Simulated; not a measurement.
CH$_{5}$ClOSi

```xyz
9

Si    0.0427   -0.0452    0.0541
Cl    0.3083    0.2218    2.1025
H     1.3291    0.1821   -0.6386
H    -1.0115    0.9167   -0.3678
O    -0.3978   -1.6041   -0.2625
C    -1.5432   -2.2639    0.2380
H    -1.5421   -2.2913    1.3419
H    -2.4760   -1.7740   -0.0981
H    -1.5410   -3.2983   -0.1375
```

All numbers below come from RKS B3LYP-D4/def2-SVP.

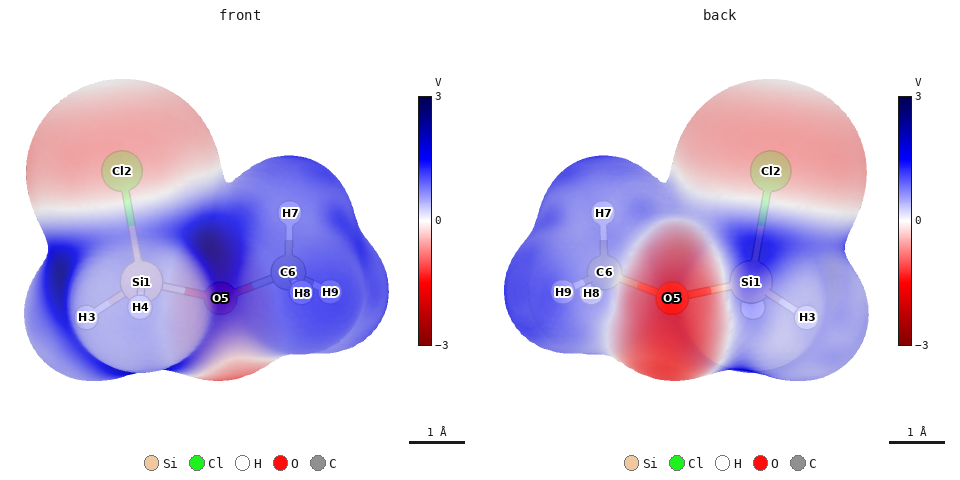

Figure 1. The electrostatic potential painted on the density surface at 0.004 e/bohr³, seen from the front and from behind; red is negative and blue positive.

> Which sites attract a positive test charge, and which a negative one?

A positive charge is drawn to the negative regions and a negative charge to the positive ones. The most negative region (about −1.3 V, or −30 kcal/mol for a unit charge) lies over O5, the most positive (about +2.3 V, or +53 kcal/mol for a unit charge) over Si1. O5 is a likely acceptor of a hydrogen bond.

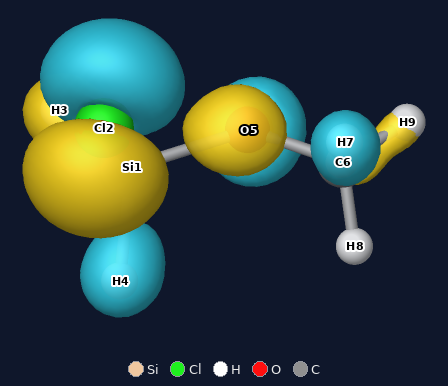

Figure 2. The HOMO−1 at ±0.15 Å⁻³ᐟ² (yellow and cyan are the two phases), seen from one side.

> Describe this orbital and give its energy.

It lies mainly on Cl2 (about 50 %), O5 (about 20 %) and Si1 (about 10 %); largely a combination of lone pairs on Cl2 and O5. Its energy is −8.38 eV.

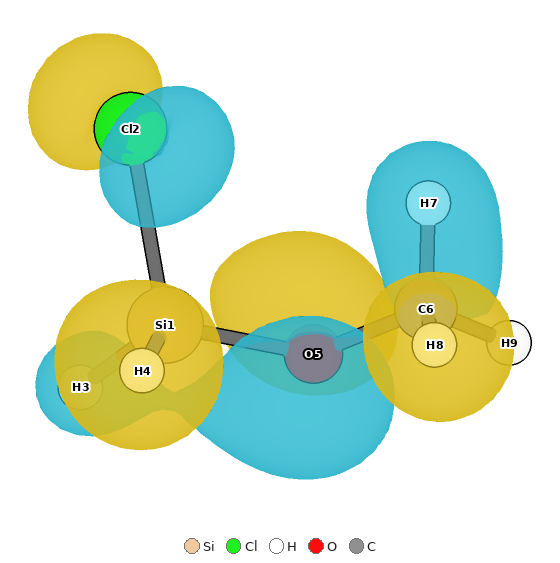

Figure 3. The HOMO at ±0.1 Å⁻³ᐟ² (yellow and cyan are the two phases), seen across its widest extent.

> What is the character of this orbital?

By Hirshfeld shares it lies mainly on O5 (about 50 %), Si1 (about 10 %), Cl2 (about 10 %), C6 (about 10 %), H4 (about 10 %) and H8 (about 5 %). Its energy is −8.18 eV.

The B3LYP-D4/def2-SVP relaxation behind this (9 atoms in its input) took 26 s on 2 threads of Arm Neoverse V1, with a peak memory of 0.18 GiB. Command: `dft run input.yaml --threads 2 --pin off --max-ram 3072MiB --backend cpu --events-out ev --progress --plain --runs-dir out`. The host was shared with other jobs. The program was a development build.
